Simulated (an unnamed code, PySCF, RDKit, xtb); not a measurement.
# CH4Al2B: from the formula to a structure, part 2 of 3

Only the formula CH4Al2B is given (odd number of electrons). Aim: find the structure of lowest free energy at 298.15 K, then its properties.

xtb, the unnamed code and PySCF; isolated molecules. Earlier steps stand in the parts before.

**6. Relaxing the best candidates**

6 candidates are relaxed at PBE0-D3(BJ)/def2-SVP (chosen among the lowest in one piece). The first, c564c:

Input file input.yaml:

```yaml
crystal:
  periodic: [false, false, false]
  atoms:
    - {symbol: C, position_ang: [-0.508909, 0.189684, -1.197749]}
    - {symbol: Al, position_ang: [-2.223201, -0.420544, -0.210118]}
    - {symbol: Al, position_ang: [-1.156277, 1.898614, -0.276456]}
    - {symbol: B, position_ang: [0.261989, -0.010013, -2.507422]}
    - {symbol: H, position_ang: [1.320020, -0.529285, -2.531600]}
    - {symbol: H, position_ang: [-0.215675, 0.338520, -3.527074]}
    - {symbol: H, position_ang: [0.124132, -0.131657, -0.311221]}
    - {symbol: H, position_ang: [-0.799828, 3.478823, -0.108879]}
basis:
  gaussian: {orbitals: def2-SVP}
magnetization: {spin_polarized: true, initial_magnetization: 1}
hamiltonian: {xc: pbe0, dispersion: d3bj}
relax: {f_tol: 0.003}
```

Started as:

```bash
dft run input.yaml --threads 2 --pin off --max-ram 4350MiB --events-out events.jsonl --progress --plain --runs-dir runs
```

The log of the run (excerpt; [...] marks lines left out):

```text
Warning: RAYON_NUM_THREADS=2 ignored (pool sized by the plan → 2); use --threads N
[...]
Functional definition: PBE0
  name "PBE0"
[...]
887 factors; integrals over basis functions are off by at most 2.9e-4 eV
[...]
mean field -14955.56699187 eV, -549.6069497037 hartree, gradient 2.1e-5 eV, S^2 0.770015; 4 other end points of the search recorded, 0 dependent functions left out
[...]
Atom 3 at     0.307269     0.193224    -2.034393 Å, force     0.000054     0.001531     0.000003 eV/Å
Atom 4 at     0.937476    -0.540511    -2.752791 Å, force    -0.000391    -0.000519     0.000140 eV/Å
Atom 5 at     0.131188     1.335941    -2.599527 Å, force    -0.000205    -0.001247     0.000030 eV/Å
Atom 6 at     0.037370    -0.782743    -0.044757 Å, force     0.000000    -0.000707     0.000647 eV/Å
Atom 7 at    -1.833538     2.202116    -1.128485 Å, force    -0.000005    -0.000239    -0.000017 eV/Å
Dipole moment:     0.218667     0.150469     0.025417 e Å
```

Wall time 1.9 min (2 threads of Intel Xeon Platinum 8259CL at 2.50GHz (Skylake/Cascade Lake), shared host); peak memory 0.25 GiB.

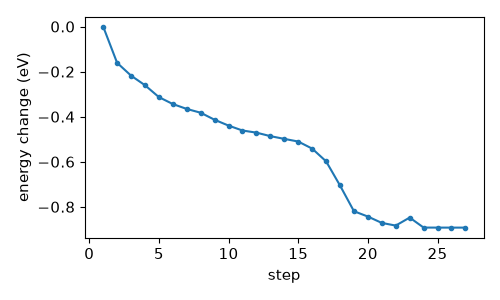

Energy along the run, all evaluated steps.

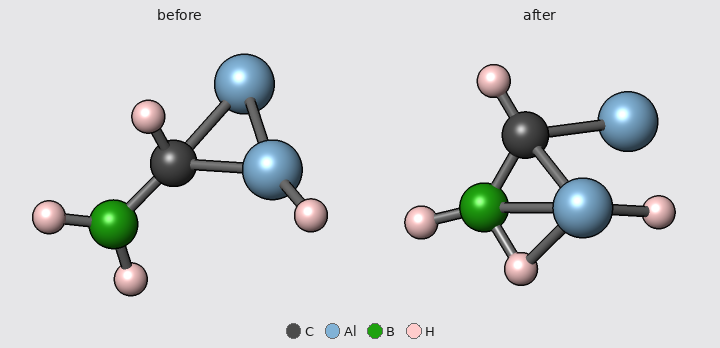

Before and after, at one scale.

After the run. Bond lengths: C1–Al2 2.100 Å, C1–Al3 1.963 Å, C1–B4 1.482 Å, B4–H5 1.205 Å, B4–H6 1.287 Å, C1–H7 1.095 Å, Al3–H8 1.683 Å. Angles: Al2–C1–Al3 85.6°, Al2–C1–B4 114.7°, Al3–C1–B4 78.5°, Al2–C1–H7 109.5°, Al3–C1–H7 145.1°, B4–C1–H7 119.3°, C1–Al3–H8 94.9°, C1–B4–H5 134.1°, C1–B4–H6 115.4°, H5–B4–H6 110.5°.

**7. Ranking at PBE0-D3(BJ)/def2-SVP**

| label | spin | r2SCAN-D4/def2-SVP (kcal/mol) | PBE0-D3(BJ)/def2-SVP, relaxed (kcal/mol) | time | note |
| --- | --- | --- | --- | --- | --- |
| c564c | doublet | 0.0 | 0.0 | 1.9 min | rearranged to [H]1[BH]2[CH]3[Al][AlH]123 ‡ |
| c159a | doublet | 0.4 | 13.9 | 82 s | rearranged to [H]1[AlH2]2[C]3[BH][Al]132 ‡ |
| c145a | doublet | 4.1 | 17.3 | 94 s | rearranged to [BH]1[CH]2[AlH2][Al]12 ‡ |
| c159b | doublet | 8.6 | 17.7 | 58 s | rearranged to [BH]1[C]2[AlH2][AlH]12 ‡ |
| c104d | doublet | 5.4 | 22.5 | 28 s | rearranged to [CH]1[B]2[AlH2][AlH]12 ‡ |
| c380b | doublet | 11.7 | 28.8 | 1.8 min |  |

‡ marks the bonded skeleton alone, with all bonds drawn single: no Lewis structure was assigned that passes a check against the bond lengths.

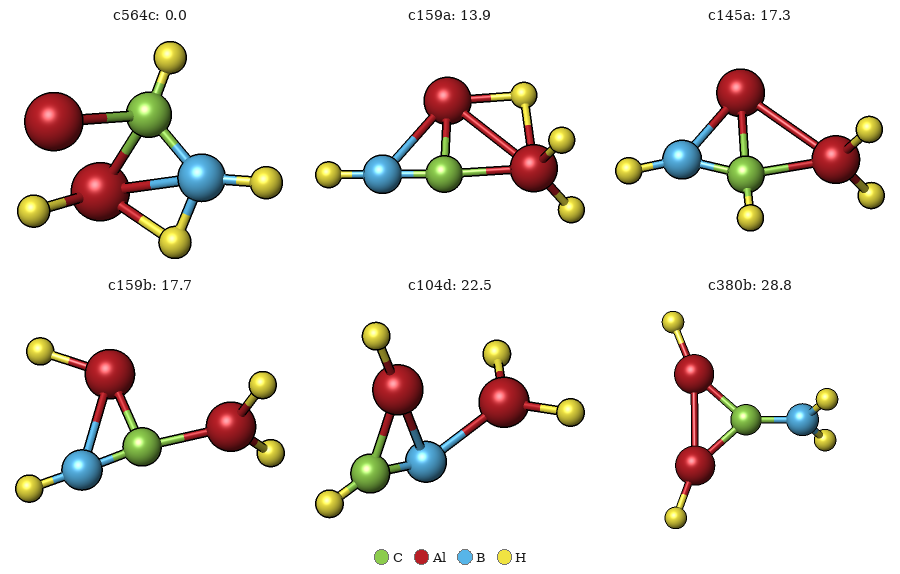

The relaxed structures, with energies at PBE0-D3(BJ)/def2-SVP in kcal/mol.

**8. Harmonic analysis of the finalists**

The lowest few in one piece go on as finalists (c159b, c104d, c380b drop out). Harmonic vibrations at PBE0-D3(BJ)/def2-SVP test each finalist and give the zero-point energy and the thermal terms. The first, c564c:

Input file input.yaml:

```yaml
crystal:
  periodic: [false, false, false]
  atoms:
    - {symbol: C, position_ang: [-0.258771, 0.065397, -0.670977]}
    - {symbol: Al, position_ang: [-2.339661, 0.325684, -0.557687]}
    - {symbol: Al, position_ang: [-0.179082, 2.015035, -0.881901]}
    - {symbol: B, position_ang: [0.307269, 0.193224, -2.034393]}
    - {symbol: H, position_ang: [0.937476, -0.540511, -2.752791]}
    - {symbol: H, position_ang: [0.131188, 1.335941, -2.599527]}
    - {symbol: H, position_ang: [0.037370, -0.782743, -0.044757]}
    - {symbol: H, position_ang: [-1.833538, 2.202116, -1.128485]}
basis:
  gaussian: {orbitals: def2-SVP}
magnetization: {spin_polarized: true, initial_magnetization: 1}
hamiltonian: {xc: pbe0, dispersion: d3bj}
scf: {lower_state_search: "off"}
phonons: {}
```

Started as:

```bash
dft run input.yaml --threads 2 --pin off --max-ram 4350MiB --events-out events.jsonl --progress --plain --runs-dir runs
```

The log of the run (excerpt; [...] marks lines left out):

```text
Warning: RAYON_NUM_THREADS=2 ignored (pool sized by the plan → 2); use --threads N
Functional definition: PBE0
  name "PBE0"
[...]
893 factors; integrals over basis functions are off by at most 4.4e-4 eV
[...]
mean field -14956.44423682 eV, -549.6391878613 hartree, gradient 4.6e-6 eV, S^2 0.753987; 0 other end points of the search recorded, 0 dependent functions left out
[...]
Atom 6 at     0.037370    -0.782743    -0.044757 Å, force     0.000003    -0.000699     0.000633 eV/Å
Atom 7 at    -1.833538     2.202116    -1.128485 Å, force     0.000033    -0.000254    -0.000017 eV/Å
Dipole moment:     0.218667     0.150470     0.025415 e Å
Vibrations: 188.34 303.02 384.25 442.63 497.30 551.31 608.30 733.37 831.64 859.50 897.18 1025.52 1185.46 1400.87 1558.75 2095.48 2656.03 3202.95 cm⁻¹, zero-point energy 1.204004 eV
Checks for a lower state left out: stability, starts, cluster_reference, orbital_swaps, neighbouring_geometries, increment
```

Run time: 93 s. Hardware: 2 threads of Intel Xeon Platinum 8259CL at 2.50GHz (Skylake/Cascade Lake), shared host; peak memory 0.19 GiB.

**9. Thermal terms of the finalists**

At 298.15 K and 1 atm, ideal gas, rigid rotor and harmonic oscillator:

| label | SMILES | spin | point group | lowest mode (cm⁻¹) | zero-point (kcal/mol) | G − E (kcal/mol) |
| --- | --- | --- | --- | --- | --- | --- |
| c564c | [H]1[BH]2[CH]3[Al][AlH]123 ‡ | doublet | C1 | 188 | 27.8 | 9.2 |
| c159a | [H]1[AlH2]2[C]3[BH][Al]132 ‡ | doublet | Cs | 159 | 24.1 | 5.5 |
| c145a | [BH]1[CH]2[AlH2][Al]12 ‡ | doublet | Cs | 71 | 24.5 | 5.2 |

Chiral structures get −RT ln 2 for their mirror image.

‡ marks the bonded skeleton alone, with all bonds drawn single: no Lewis structure was assigned that passes a check against the bond lengths.

**10. The final energy**

Each finalist gets a single point at CCSD(T)/def2-SVP.

c564c, CCSD(T)/def2-SVP:

Edit input.yaml of step 8 so:

```diff
@@ -12,6 +12,11 @@
 basis:
-  gaussian: {orbitals: def2-SVP}
-magnetization: {spin_polarized: true, initial_magnetization: 1}
-hamiltonian: {xc: pbe0, dispersion: d3bj}
-scf: {lower_state_search: "off"}
-phonons: {}
+  gaussian:
+    orbitals: def2-SVP
+magnetization:
+  spin_polarized: true
+  initial_magnetization: 1
+correlation:
+  method: ccsd_t
+  frozen_orbitals: {Al: 5, H: 0, C: 1, B: 1}
+scf:
+  omitted_lower_state_checks: [cluster_reference]
```

Started as:

```bash
dft run input.yaml --threads 2 --pin off --max-ram 4350MiB --events-out events.jsonl --progress --plain --runs-dir runs
```

The log of the run (excerpt; [...] marks lines left out):

```text
Warning: RAYON_NUM_THREADS=2 ignored (pool sized by the plan → 2); use --threads N
Functional definition: HF
  name "HF"
[...]
814 factors; integrals over basis functions are off by at most 1.3e-3 eV
[...]
mean field -14923.99474306 eV, -548.4466909606 hartree, gradient 1.5e-6 eV, S^2 0.856572; 6 other end points of the search recorded, 0 dependent functions left out
12 core orbitals not correlated: weight in the atoms' cores, before any rotation towards them, 1.000 or more for the frozen orbitals, at most 0.000 for the correlated occupied ones
reference -14923.99474306 eV, -548.4466909606 hartree; 9, 8 occupied and 63, 64 virtual orbitals, 814 factors
second order -9.03903785 eV of doubles, -0.00000000 eV of singles
cycle   1  -9.76542840 eV  change   -7.3e-1 eV  update   1.0e-1
[...]
cycle  13  -10.31673956 eV  change   -3.2e-6 eV  update   1.5e-5
perturbative correction -0.43681978 eV, -0.0160528307 hartree
Total energy: -14934.74830240 eV, -548.8418769770 hartree
Checks for a lower state left out: cluster_reference
```

Wall time 11 s (2 threads of Intel Xeon Platinum 8259CL at 2.50GHz (Skylake/Cascade Lake), shared host); peak memory 0.43 GiB.

**11. c564c at MP2/def2-TZVPP**

Edit input.yaml of step 10 so:

```diff
@@ -13,3 +13,3 @@
   gaussian:
-    orbitals: def2-SVP
+    orbitals: def2-TZVPP
 magnetization:
@@ -18,5 +18,3 @@
 correlation:
-  method: ccsd_t
+  method: mp2
   frozen_orbitals: {Al: 5, H: 0, C: 1, B: 1}
-scf:
-  omitted_lower_state_checks: [cluster_reference]
```

Started as:

```bash
dft run input.yaml --threads 2 --pin off --max-ram 4350MiB --events-out events.jsonl --progress --plain --runs-dir runs
```

The log of the run (excerpt; [...] marks lines left out):

```text
Warning: RAYON_NUM_THREADS=2 ignored (pool sized by the plan → 2); use --threads N
Functional definition: HF
  name "HF"
[...]
1193 factors; integrals over basis functions are off by at most 1.3e-3 eV
[...]
mean field -14930.51883627 eV, -548.6864469638 hartree, gradient 2.7e-6 eV, S^2 0.878507; 5 other end points of the search recorded, 0 dependent functions left out
12 core orbitals not correlated: weight in the atoms' cores, before any rotation towards them, 1.000 or more for the frozen orbitals, at most 0.000 for the correlated occupied ones
reference -14930.51883627 eV, -548.6864469638 hartree; 9, 8 occupied and 181, 182 virtual orbitals, 1193 factors
second order -10.95557806 eV of doubles, -0.00000000 eV of singles
Total energy: -14941.47441433 eV, -549.0890570316 hartree
```

Run time: 19 s. Hardware: 2 threads of Intel Xeon Platinum 8259CL at 2.50GHz (Skylake/Cascade Lake), shared host; peak memory 0.48 GiB.

**12. c159a at CCSD(T)/def2-SVP**

Input file input.yaml:

```yaml
crystal:
  periodic: [false, false, false]
  atoms:
    - {symbol: C, position_ang: [-0.922746, -0.435599, 0.197133]}
    - {symbol: Al, position_ang: [0.343658, -1.319281, -1.041467]}
    - {symbol: Al, position_ang: [0.210903, 1.116451, 0.045635]}
    - {symbol: B, position_ang: [-1.741526, 0.254068, 1.047376]}
    - {symbol: H, position_ang: [1.429154, -2.281135, -0.392548]}
    - {symbol: H, position_ang: [-0.080213, -1.391319, -2.571077]}
    - {symbol: H, position_ang: [-2.458472, 0.848399, 1.787818]}
    - {symbol: H, position_ang: [1.298522, 0.379023, -1.009364]}
basis:
  gaussian:
    orbitals: def2-SVP
correlation:
  method: ccsd_t
  frozen_orbitals: {Al: 5, H: 0, C: 1, B: 1}
magnetization:
  spin_polarized: true
  initial_magnetization: 1
scf:
  omitted_lower_state_checks: [cluster_reference]
```

Started as:

```bash
dft run input.yaml --threads 2 --pin off --max-ram 4350MiB --events-out events.jsonl --progress --plain --runs-dir runs
```

The log of the run (excerpt; [...] marks lines left out):

```text
Warning: RAYON_NUM_THREADS=2 ignored (pool sized by the plan → 2); use --threads N
Functional definition: HF
  name "HF"
[...]
813 factors; integrals over basis functions are off by at most 1.1e-3 eV
[...]
mean field -14923.82930407 eV, -548.4406111899 hartree, gradient 2.0e-6 eV, S^2 0.768912; 0 other end points of the search recorded, 0 dependent functions left out
12 core orbitals not correlated: weight in the atoms' cores, before any rotation towards them, 1.000 or more for the frozen orbitals, at most 0.000 for the correlated occupied ones
reference -14923.82930407 eV, -548.4406111899 hartree; 9, 8 occupied and 63, 64 virtual orbitals, 813 factors
second order -8.99942719 eV of doubles, -0.00000000 eV of singles
cycle   1  -9.58061067 eV  change   -5.8e-1 eV  update   9.6e-2
[...]
cycle  11  -10.05557312 eV  change   -5.4e-6 eV  update   1.2e-5
perturbative correction -0.45313619 eV, -0.0166524477 hartree
Total energy: -14934.33801338 eV, -548.8267991338 hartree
Checks for a lower state left out: cluster_reference
```

Wall time 5.4 s (2 threads of Intel Xeon Platinum 8259CL at 2.50GHz (Skylake/Cascade Lake), shared host); peak memory 0.43 GiB.

**13. The ranking**

Energies in kcal/mol from c564c; G adds the thermal terms to the CCSD(T)/def2-SVP energy.

| label | SMILES | spin | PBE0-D3(BJ)/def2-SVP | HF/def2-SVP | MP2/def2-SVP | CCSD(T)/def2-SVP | G | share at equilibrium | T1 |
| --- | --- | --- | --- | --- | --- | --- | --- | --- | --- |
| c564c | [H]1[BH]2[CH]3[Al][AlH]123 ‡ | doublet | 0.0 | 0.0 | 0.0 | 0.0 | 0.0 | 100.0 % | 0.037 |
| c159a | [H]1[AlH2]2[C]3[BH][Al]132 ‡ | doublet | 13.9 | 3.8 | 4.7 | 9.5 | 5.8 | < 0.1 % | 0.018 |
| c145a | [BH]1[CH]2[AlH2][Al]12 ‡ | doublet | 17.3 | 16.6 | 17.4 | 16.8 | 12.8 | < 0.1 % | 0.029 |

‡ marks the bonded skeleton alone, with all bonds drawn single: no Lewis structure was assigned that passes a check against the bond lengths.

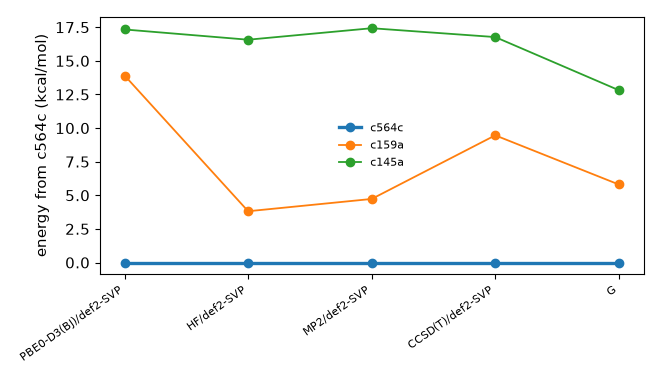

The finalists at each level, measured from c564c.

Lowest found: c564c, `[H]1[BH]2[CH]3[Al][AlH]123` ‡, a doublet of point group C1. Bond lengths: C1–Al2 2.100 Å, C1–Al3 1.963 Å, C1–B4 1.482 Å, B4–H5 1.205 Å, B4–H6 1.287 Å, C1–H7 1.095 Å, Al3–H8 1.683 Å. Angles: Al2–C1–Al3 85.6°, Al2–C1–B4 114.7°, Al3–C1–B4 78.5°, Al2–C1–H7 109.5°, Al3–C1–H7 145.1°, B4–C1–H7 119.3°, C1–Al3–H8 94.9°, C1–B4–H5 134.1°, C1–B4–H6 115.4°, H5–B4–H6 110.5°.

```xyz
8

C    -0.2588    0.0654   -0.6710
Al   -2.3397    0.3257   -0.5577
Al   -0.1791    2.0150   -0.8819
B     0.3073    0.1932   -2.0344
H     0.9375   -0.5405   -2.7528
H     0.1312    1.3359   -2.5995
H     0.0374   -0.7827   -0.0448
H    -1.8335    2.2021   -1.1285
```

‡ marks the bonded skeleton alone, with all bonds drawn single: no Lewis structure was assigned that passes a check against the bond lengths.

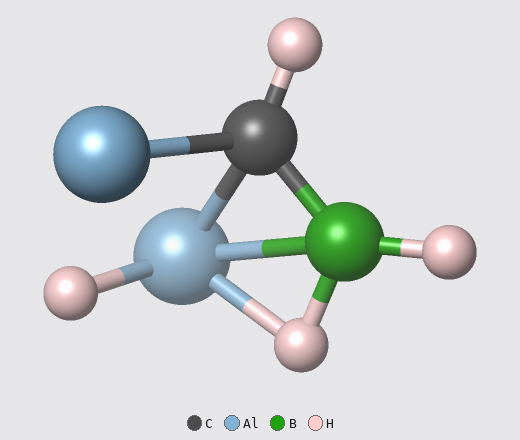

The lowest structure found, seen from a chosen angle (carbon dark grey, aluminium light blue, boron green, hydrogen pink).

[end of part 2 of 3]
